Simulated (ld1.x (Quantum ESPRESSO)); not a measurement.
**Platinum: generating and testing a TM potential**

Aim: build the potential from the settings below, then test how well it stands in for the atom: other configurations, scattering, ghost states and the plane-wave cutoff that it needs.

Program: ld1.x (Quantum ESPRESSO) 7.5. Reference atom: PBE, scalar-relativistic, spherical and spin-unpolarised. All values are calculated.

### 1 The atom and the settings

The settings as typed:

```
element                 : platinum (Pt, Z = 78)
type                    : norm-conserving Troullier–Martins (Kleinman–Bylander form)
frozen core             : [Xe] 4f14
valence charge          : 10
reference configuration : 5d8 6s0 6p0 (charge +2)
partial waves           : 6s (bound, empty): rc 1.60 bohr; 6p (bound, empty): rc 2.20 bohr; 5d (bound): rc 2.30 bohr
local potential         : all-electron potential smoothed inside 1.45 bohr (lloc = -2)
core correction         : Bessel-smoothed model core, default radius (core density twice the valence density)
```

An earlier all-electron run gives the scale for the radii.

All-electron outer shells of the reference configuration (PBE, scalar-relativistic, ld1.x):

```tsv
shell	level (eV)	outermost node (bohr)	outermost maximum (bohr)
5p	-76.84	0.53	0.98
5d	-25.88	0.57	1.24
6s	-22.13	1.13	2.18
6p	-14.35	1.33	2.77
5f	-4.12	0.72	5.44
```

### 2 The generation run

The input, Pt.in:

```
 &input
   title='Pt', zed=78., rel=1, dft='PBE', iswitch=3,
   config='[Xe] 4f14 5d8 6s0 6p0',
   nld=3, rlderiv=2.50, eminld=-4.0, emaxld=5.0, deld=0.02
 /
 &inputp
   pseudotype=2, tm=.true., lloc=-2, rcloc=1.45,
   nlcc=.true., new_core_ps=.true.,
   file_pseudopw='Pt.UPF', file_wfcaegen='ae.wfc', file_wfcncgen='nc.wfc', file_beta='beta', file_chi='chi'
 /
3
6S  1  0   0.00   0.00  1.60  1.60  0.0
6P  2  1   0.00   0.00  2.20  2.20  0.0
5D  3  2   8.00   0.00  2.30  2.30  0.0
 &test
   configts(1)='5d8 6s0 6p0'
 /
```

Started as:

```
ld1.x < Pt.in > Pt.out
```

The output, Pt.out (without the banner and most projector matrices):

```text
     Program LD1 v.7.5
     --------------------------- All-electron run ----------------------------

     Pt
     scalar relativistic calculation

     atomic number is 78.00
     dft =PBE   lsd =0 sic =0 latt =0  beta=0.20 tr2=1.0E-14
     Exchange-correlation= PBE
                           (   1   4   3   4   0   0   0)
     mesh =1277 r(mesh) =  98.81913 a.u. xmin = -7.00 dx = 0.01250
     1 Ry =  13.60569312 eV, c = 137.03599908

     n l     nl                  e(Ry)          e(Ha)          e(eV)
     1 0     1S 1( 2.00)     -5766.7283     -2883.3641    -78460.3351
     2 0     2S 1( 2.00)     -1014.3175      -507.1587    -13800.4924
     2 1     2P 1( 6.00)      -879.1244      -439.5622    -11961.0972
     3 0     3S 1( 2.00)      -239.4386      -119.7193     -3257.7285
     3 1     3P 1( 6.00)      -200.0764      -100.0382     -2722.1778
     4 0     4S 1( 2.00)       -52.6659       -26.3329      -716.5554
     4 1     4P 1( 6.00)       -39.7601       -19.8801      -540.9643
     3 2     3D 1(10.00)      -157.4341       -78.7171     -2142.0001
     5 0     5S 1( 2.00)        -9.0232        -4.5116      -122.7664
     5 1     5P 1( 6.00)        -5.6479        -2.8240       -76.8438
     4 2     4D 1(10.00)       -24.0973       -12.0487      -327.8607
     4 3     4F 1(14.00)        -6.6955        -3.3478       -91.0973
     5 2     5D 1( 8.00)        -1.9020        -0.9510       -25.8777
     6 0     6S 1( 0.00)        -1.6268        -0.8134       -22.1336
     6 1     6P 1( 0.00)        -1.0547        -0.5273       -14.3496

     final scf error:  7.2E-15 reached in  29 iterations

     Etot =  -36824.897554 Ry,  -18412.448777 Ha, -501028.255409 eV

     Ekin =   41081.263181 Ry,   20540.631591 Ha,  558939.059948 eV
     Encl =  -91405.945529 Ry,  -45702.972765 Ha,-1243641.244490 eV
     Eh   =   14206.916116 Ry,    7103.458058 Ha,  193294.940896 eV
     Exc  =    -707.131322 Ry,    -353.565661 Ha,   -9621.011762 eV

     normalization and overlap integrals

     s(1S/1S) =  1.000000  <r> =   0.0171  <r2> =    0.0004  r(max) =   0.0106
     s(2S/2S) =  1.000000  <r> =   0.0723  <r2> =    0.0062  r(max) =   0.0612
     s(2P/2P) =  1.000000  <r> =   0.0652  <r2> =    0.0052  r(max) =   0.0507
     s(3S/3S) =  1.000000  <r> =   0.1871  <r2> =    0.0400  r(max) =   0.1726
     s(3P/3P) =  1.000000  <r> =   0.1882  <r2> =    0.0411  r(max) =   0.1726
     s(4S/4S) =  1.000000  <r> =   0.4150  <r2> =    0.1944  r(max) =   0.3890
     s(4P/4P) =  1.000000  <r> =   0.4419  <r2> =    0.2219  r(max) =   0.4089
     s(3D/3D) =  1.000000  <r> =   0.1704  <r2> =    0.0340  r(max) =   0.1396
     s(5S/5S) =  1.000000  <r> =   0.9514  <r2> =    1.0157  r(max) =   0.8657
     s(5P/5P) =  1.000000  <r> =   1.0998  <r2> =    1.3677  r(max) =   0.9810
     s(4D/4D) =  1.000000  <r> =   0.4682  <r2> =    0.2534  r(max) =   0.4193
     s(4F/4F) =  1.000000  <r> =   0.5160  <r2> =    0.3244  r(max) =   0.3842
     s(5D/5D) =  1.000000  <r> =   1.5566  <r2> =    2.8380  r(max) =   1.2439
     s(6S/6S) =  1.000000  <r> =   2.4936  <r2> =    6.9789  r(max) =   2.1832
     s(6P/6P) =  1.000000  <r> =   3.1690  <r2> =   11.2812  r(max) =   2.7685

     ------------------------ End of All-electron run ------------------------

     --------------------- Generating NC pseudopotential ---------------------

      Generating local potential from pseudized AE potential:
      Matching radius rcloc =   1.4500
      Enforcing V''(0)=0 (lloc=-2)

      Local pseudo, rcloc= 1.445 Estimated cut-off energy=    15.37 Ry

      Computing core charge for nlcc:

       r > 1.10 : true rho core
      Core charge pseudized with two Bessel functions
      Integrated core pseudo-charge :  18.72

      Wfc   6S  rcut= 1.597  Using Troullier-Martins method

      Wfc   6P  rcut= 2.211  Using Troullier-Martins method

      Wfc   5D  rcut= 2.324  Using Troullier-Martins method

     ------------------- End of pseudopotential generation -------------------

     [... the all-electron block is printed once more ...]


     Computing logarithmic derivative in   2.48945
     Computing logarithmic derivative in   2.48945
     Computing the partial wave expansion
     R is outside the sphere for l=    0 j= 0.00
     R is outside the sphere for l=    1 j= 0.00
     R is outside the sphere for l=    2 j= 0.00

     ---------------------- Testing the pseudopotential ----------------------

     Pt
     scalar relativistic calculation

     atomic number is 78.00   valence charge is 10.00
     dft =PBE   lsd =0 sic =0 latt =0  beta=0.20 tr2=1.0E-14
     mesh =1277 r(mesh) =  98.81913 xmin = -7.00 dx = 0.01250

     n l     nl             e AE (Ry)        e PS (Ry)    De AE-PS (Ry)
     3 2     5D   1( 8.00)       -1.90197       -1.90198        0.00000
     1 0     6S   1( 0.00)       -1.62679       -1.62678       -0.00001
     2 1     6P   1( 0.00)       -1.05468       -1.05467       -0.00000

     eps = 5.5E-15  iter =  4

     Etot =  -36824.897554 Ry,  -18412.448777 Ha, -501028.255409 eV
     Etotps =   -92.415360 Ry,     -46.207680 Ha,   -1257.375031 eV

     Ekin =      39.211864 Ry,      19.605932 Ha,     533.504585 eV
     Encl =    -112.953409 Ry,     -56.476705 Ha,   -1536.809424 eV
     Ehrt =      36.934212 Ry,      18.467106 Ha,     502.515547 eV
     Ecxc =     -53.111156 Ry,     -26.555578 Ha,    -722.614085 eV
     (Ecc =     -41.412132 Ry,     -20.706066 Ha,    -563.440756 eV)
     Epseu=      -2.496871 Ry,      -1.248435 Ha,     -33.971656 eV

     ---------------------- End of pseudopotential test ----------------------
```

Wall time 2.3 s (1 thread of Neoverse-V2, shared host). This counts the later configuration tests of the new file too.

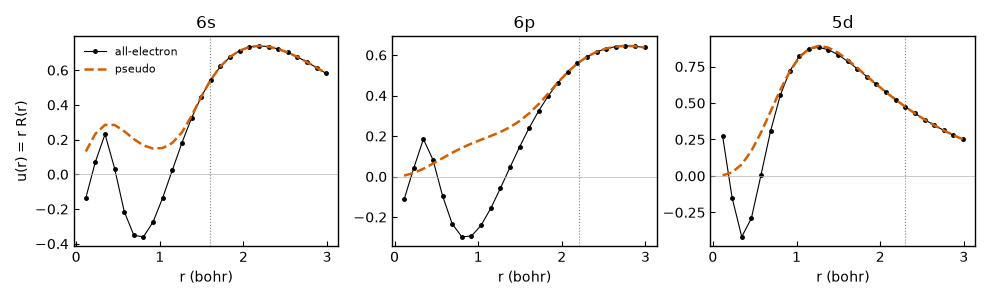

Bound waves of the atom and their pseudo partners (6s, 6p, 5d), with the matching radii dotted. The curves join 26 sampled radii, too few to resolve the innermost nodes.

### 3 Configuration tests

The input, Pt.test.in:

```
 &input
   title='Pt', zed=78., rel=1, dft='PBE', iswitch=2,
   config='[Xe] 4f14 5d8 6s0 6p0'
 /
 &test
   file_pseudo='Pt.UPF', nconf=8,
   configts(1)='5d8 6s0 6p0',
   configts(2)='5d9 6s1 6p0',
   configts(3)='5d9 6s0 6p0',
   configts(4)='5d7 6s0 6p0',
   configts(5)='5d8 6s2 6p0',
   configts(6)='5d8 6s1 6p0',
   configts(7)='5d6 6s0 6p0',
   configts(8)='5d9 6s0.5 6p0'
 /
```

Started as:

```
ld1.x < Pt.test.in > Pt.test.out
```

Pt.test.out, the pseudopotential blocks, each with the warnings that came before it:

```text
     ---------------------- Testing the pseudopotential ----------------------

     Pt
     scalar relativistic calculation

     atomic number is 78.00   valence charge is 10.00
     dft =PBE   lsd =0 sic =0 latt =0  beta=0.20 tr2=1.0E-14
     mesh =1277 r(mesh) =  98.81913 xmin = -7.00 dx = 0.01250

     n l     nl             e AE (Ry)        e PS (Ry)    De AE-PS (Ry)
     3 2     5D   1( 8.00)       -1.90197       -1.90198        0.00000
     1 0     6S   1( 0.00)       -1.62679       -1.62678       -0.00001
     2 1     6P   1( 0.00)       -1.05468       -1.05467       -0.00000

     eps = 3.2E-16  iter =  6

     Etot =  -36824.897554 Ry,  -18412.448777 Ha, -501028.255408 eV
     Etotps =   -92.415360 Ry,     -46.207680 Ha,   -1257.375027 eV

     Ekin =      39.211863 Ry,      19.605931 Ha,     533.504573 eV
     Encl =    -112.953408 Ry,     -56.476704 Ha,   -1536.809402 eV
     Ehrt =      36.934211 Ry,      18.467105 Ha,     502.515537 eV
     Ecxc =     -53.111155 Ry,     -26.555578 Ha,    -722.614081 eV
     (Ecc =     -41.412132 Ry,     -20.706066 Ha,    -563.440756 eV)
     Epseu=      -2.496871 Ry,      -1.248435 Ha,     -33.971654 eV

     ---------------------- End of pseudopotential test ----------------------

     Warning: n=2, l=1 expected 0 nodes, found 1
     ---------------------- Testing the pseudopotential ----------------------

     Pt
     [...]
     n l     nl             e AE (Ry)        e PS (Ry)    De AE-PS (Ry)
     3 2     5D   1( 9.00)       -0.45135       -0.44672       -0.00464
     1 0     6S   1( 1.00)       -0.41593       -0.41227       -0.00366
     2 1     6P   1( 0.00)       -0.06177       -0.06177        0.00000

     eps = 9.8E-15  iter =  9

     Etot =  -36827.040744 Ry,  -18413.520372 Ha, -501057.414987 eV
     Etotps =   -94.553600 Ry,     -47.276800 Ha,   -1286.467264 eV
     dEtot_ae =      -2.143189 Ry
     dEtot_ps =      -2.138240 Ry,   Delta E=      -0.004949 Ry

     [...]
     ---------------------- End of pseudopotential test ----------------------

     ---------------------- Testing the pseudopotential ----------------------

     Pt
     [...]
     n l     nl             e AE (Ry)        e PS (Ry)    De AE-PS (Ry)
     3 2     5D   1( 9.00)       -1.05131       -1.04738       -0.00394
     1 0     6S   1( 0.00)       -0.94666       -0.94492       -0.00173
     2 1     6P   1( 0.00)       -0.48931       -0.48931        0.00000

     eps = 1.9E-15  iter =  7

     Etot =  -36826.365005 Ry,  -18413.182502 Ha, -501048.221089 eV
     Etotps =   -93.880492 Ry,     -46.940246 Ha,   -1277.309165 eV
     dEtot_ae =      -1.467450 Ry
     dEtot_ps =      -1.465132 Ry,   Delta E=      -0.002318 Ry

     [...]
     ---------------------- End of pseudopotential test ----------------------

     ---------------------- Testing the pseudopotential ----------------------

     Pt
     [...]
     n l     nl             e AE (Ry)        e PS (Ry)    De AE-PS (Ry)
     3 2     5D   1( 7.00)       -2.84915       -2.86021        0.01106  !
     1 0     6S   1( 0.00)       -2.37844       -2.37930        0.00086
     2 1     6P   1( 0.00)       -1.70109       -2.06064        0.35955  !

     eps = 2.8E-16  iter =  7

     Etot =  -36822.529665 Ry,  -18411.264833 Ha, -500996.038641 eV
     Etotps =   -90.042098 Ry,     -45.021049 Ha,   -1225.085153 eV
     dEtot_ae =       2.367889 Ry
     dEtot_ps =       2.373262 Ry,   Delta E=      -0.005373 Ry

     [...]
     ---------------------- End of pseudopotential test ----------------------

     ---------------------- Testing the pseudopotential ----------------------

     Pt
     [...]
     n l     nl             e AE (Ry)        e PS (Ry)    De AE-PS (Ry)
     3 2     5D   1( 8.00)       -0.59130       -0.58767       -0.00363
     1 0     6S   1( 2.00)       -0.47787       -0.47374       -0.00413
     2 1     6P   1( 0.00)       -0.08528       -0.08528        0.00000

     eps = 3.3E-15  iter = 15

     Etot =  -36826.966904 Ry,  -18413.483452 Ha, -501056.410345 eV
     Etotps =   -94.480550 Ry,     -47.240275 Ha,   -1285.473372 eV
     dEtot_ae =      -2.069350 Ry
     dEtot_ps =      -2.065190 Ry,   Delta E=      -0.004159 Ry

     [...]
     ---------------------- End of pseudopotential test ----------------------

     ---------------------- Testing the pseudopotential ----------------------

     Pt
     [...]
     n l     nl             e AE (Ry)        e PS (Ry)    De AE-PS (Ry)
     3 2     5D   1( 8.00)       -1.21272       -1.21060       -0.00212
     1 0     6S   1( 1.00)       -1.02650       -1.02386       -0.00264
     2 1     6P   1( 0.00)       -0.53658       -0.53658        0.00000

     eps = 3.8E-15  iter = 20

     Etot =  -36826.219990 Ry,  -18413.109995 Ha, -501046.248059 eV
     Etotps =   -93.736910 Ry,     -46.868455 Ha,   -1275.355626 eV
     dEtot_ae =      -1.322435 Ry
     dEtot_ps =      -1.321550 Ry,   Delta E=      -0.000886 Ry

     [...]
     ---------------------- End of pseudopotential test ----------------------

     ---------------------- Testing the pseudopotential ----------------------

     Pt
     [...]
     n l     nl             e AE (Ry)        e PS (Ry)    De AE-PS (Ry)
     3 2     5D   1( 6.00)       -3.87548       -3.90539        0.02991  !
     1 0     6S   1( 0.00)       -3.18993       -3.18876       -0.00117
     2 1     6P   1( 0.00)       -2.41356       -2.41356        0.00000

     eps = 9.0E-17  iter =  7

     Etot =  -36819.174261 Ry,  -18409.587130 Ha, -500950.386034 eV
     Etotps =   -86.665996 Ry,     -43.332998 Ha,   -1179.150945 eV
     dEtot_ae =       5.723293 Ry
     dEtot_ps =       5.749364 Ry,   Delta E=      -0.026070 Ry

     [...]
     ---------------------- End of pseudopotential test ----------------------

     ---------------------- Testing the pseudopotential ----------------------

     Pt
     [...]
     n l     nl             e AE (Ry)        e PS (Ry)    De AE-PS (Ry)
     3 2     5D   1( 9.00)       -0.74113       -0.73660       -0.00453
     1 0     6S   1( 0.50)       -0.67339       -0.67038       -0.00301
     2 1     6P   1( 0.00)       -0.26378       -0.26378        0.00000

     eps = 3.4E-15  iter = 12

     Etot =  -36826.769265 Ry,  -18413.384633 Ha, -501053.721335 eV
     Etotps =   -94.283695 Ry,     -47.141848 Ha,   -1282.795021 eV
     dEtot_ae =      -1.871711 Ry
     dEtot_ps =      -1.868335 Ry,   Delta E=      -0.003376 Ry

     [...]
     ---------------------- End of pseudopotential test ----------------------
```

Excitation and ionisation energies from 5d8 6s0 6p0, with the error of the potential. A star marks tests that logged a warning. The frozen-core shift comes from a second all-electron run, not shown, with the core orbitals held at their reference shape; it is that run's ΔE less the relaxed one.

```csv
valence configuration,charge,ΔE all-electron (eV),error AE − PS (meV),frozen-core shift (meV)
5d9 6s1 6p0 *,0,-29.160,-67,+27
5d9 6s0 6p0,+1,-19.966,-32,+36
5d7 6s0 6p0,+3,32.217,-73,+78
5d8 6s2 6p0,0,-28.155,-57,-3.3
5d8 6s1 6p0,+1,-17.993,-12,-3.5
5d6 6s0 6p0,+4,77.869,-355,+404
5d9 6s0.5 6p0,+0.5,-25.466,-46,+32
```

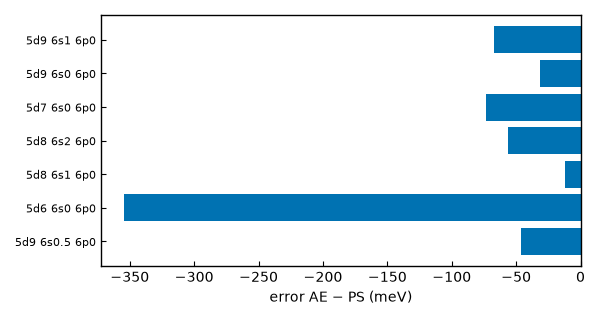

Error of the potential in each test configuration.

### 4 Scattering by logarithmic derivatives

Taken from the files of the generation run. The phase is arctan(r·u′/u) with u = r·R, unwrapped, with energies in Ry. A pole is an energy at which the radial function vanishes at the test radius. The pseudo phase is shifted by a multiple of π to meet the all-electron one at the reference energy. Levels narrower than the energy grid can be missing from the poles. The last column is the largest difference on the grid between −1 and +1 Ry.

| channel | radius (bohr) | reference (Ry) | poles AE | poles PS | window around the reference with phases within 0.05 rad (Ry) | largest difference near zero (rad) |
| --- | --- | --- | --- | --- | --- | --- |
| s | 2.49 | -1.63 | 0.69 | -3.56, 0.90 | -3.1 to 2.9 | 0.018 |
| p | 2.49 | -1.05 | 2.60 | -1.09, 3.11 | -1.1 to -0.8 | 0.114 |
| d | 2.49 | -1.90 | -1.48 | -1.48 | below 1.5 | 0.010 |

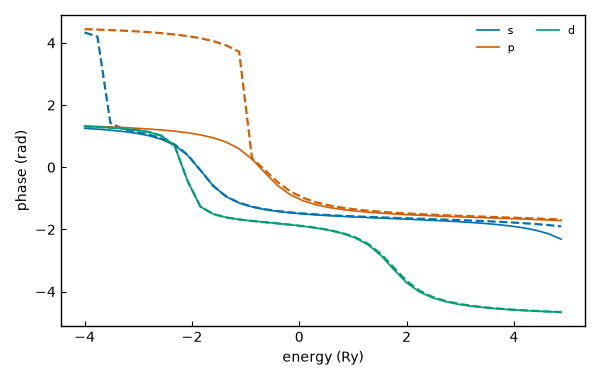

Phases by channel: all-electron solid, pseudo dashed.

### 5 Cutoff and ghost test in a Bessel basis

This step uses the generator's waves and projectors in a separate script. Basis: spherical Bessel functions vanishing at 20 bohr, q² up to the cutoff; potential fixed at the reference.

All-electron valence levels (Ry): 6s -1.6268, 6p -1.0547, 5d -1.9020. The lowest levels of each channel (Ry) by cutoff; the last column sums, over occupied levels, occupation times the distance from the level at 400 Ry. A positive value at high cutoff is not a bound level.

```csv
cutoff (Ry),s #1,s #2,p #1,p #2,d #1,f #1,Σ f·Δε (mRy)
8,-1.7468,-0.5970,-1.0497,-0.4144,-1.1761,-0.3001,5807.0
10,-1.8571,-0.6379,-1.0527,-0.4146,-1.3268,-0.3011,4601.2
15,-2.2843,-1.0425,-1.0539,-0.4184,-1.6096,-0.3027,2339.0
18,-2.8718,-1.4175,-1.0539,-0.6636,-1.7622,-0.3031,1117.8
21,-3.1936,-1.5204,-1.0539,-0.9001,-1.8272,-0.3033,598.4
30,-3.5364,-1.6056,-1.0908,-1.0541,-1.8933,-0.3036,69.6
35,-3.5716,-1.6154,-1.0944,-1.0543,-1.9006,-0.3037,11.0
40,-3.5760,-1.6173,-1.0945,-1.0545,-1.9018,-0.3037,1.4
45,-3.5761,-1.6176,-1.0945,-1.0545,-1.9019,-0.3037,0.9
50,-3.5761,-1.6178,-1.0945,-1.0545,-1.9019,-0.3037,0.8
55,-3.5763,-1.6182,-1.0945,-1.0546,-1.9019,-0.3037,0.6
400,-3.5921,-1.6268,-1.0951,-1.0547,-1.9020,-0.3037,0.0
```

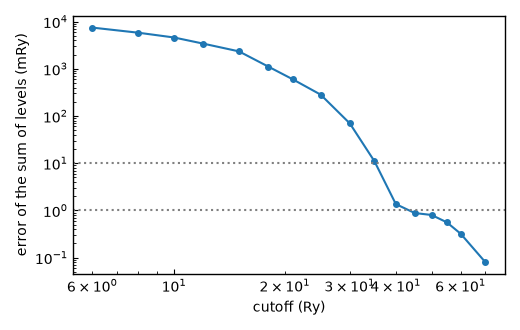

Occupation-weighted error of the valence levels against the cutoff; the dotted lines mark 10 and 1 mRy.

The sum stays within 10 mRy from 40 Ry and within 1 mRy from 45 Ry. The sum leaves out empty levels, which can need more. Ghost test: ghost states, bound below the all-electron valence or empty levels of the same l: s at -48.9 eV, p at -14.9 eV.

### 6 Results

```
                                                quantity                           value
               cutoffs for 10 and 1 mRy, occupied levels                 40 Ry and 45 Ry
                                            bound ghosts  s at -48.87 eV, p at -14.90 eV
                            largest test error (AE − PS)       -355 meV, for 5d6 6s0 6p0
largest phase difference near zero energy, channels read                       0.114 rad
```

In words: A bound ghost (s, p) makes it unfit for use: electrons can fall into a state that the atom doesn't have. By total energies transferability is poor: the largest error is 355 meV on 77.9 eV, for 5d6 6s0 6p0. That test lies far up in energy; among those under 40 eV, nearer to bonding, the largest error is 73 meV. Freezing the core accounts for most of it. It counts as of middling hardness, with 40 Ry needed at the looser tolerance. Near zero energy the largest phase difference among the channels read is 0.11 rad, in the p channel. The pseudo curves have poles with no partner nearby in the atom's: s at -3.56 Ry, p at -1.09 Ry.
